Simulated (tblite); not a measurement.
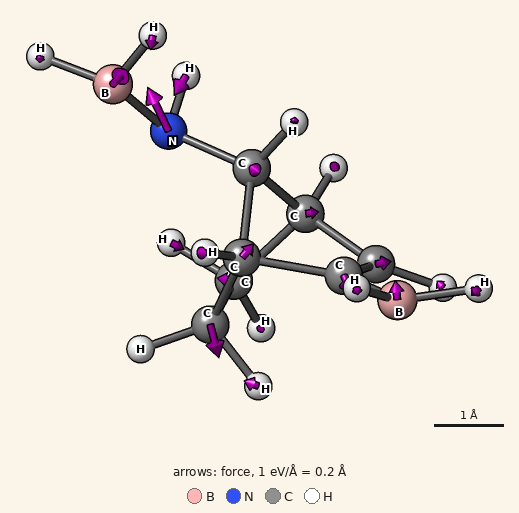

Starting geometry of C₇H₁₃B₂N with the computed forces as purple arrows. A ball-and-stick model, seen from a free direction.

Level of theory: GFN2-xTB geometry optimisation, gas phase in tblite. 

What follows when this structure is relaxed?

Answer. It isn't relaxed: the largest force vector, on the N atom, is 3.74 eV/Å. The final displacements have little in common with the starting forces (cosine between the two patterns 0.29). The energy falls by 54.2 kcal/mol in 148 geometry steps. The atom that moves furthest after the best rigid fit is an H atom (1.84 Å). By element the largest moves are H 1.84 Å, B 0.78 Å, C 0.42 Å, N 0.39 Å. Some distances before and after: B–N 1.541 → 1.379 Å, H–N 1.072 → 1.009 Å, C–H 1.137 → 1.090 Å, C–C 1.499 → 1.545 Å. Bond angles that change, for instance: B–N–H 104.0° → 120.2°, B–N–C 112.7° → 127.5°, C–C–H 102.8° → 112.2°. Among other motions, torsion angles change about C–C by about 25°, C–C by about 20°. Cost: 1.3 s on 1 thread of Arm Neoverse V1, on a shared host.
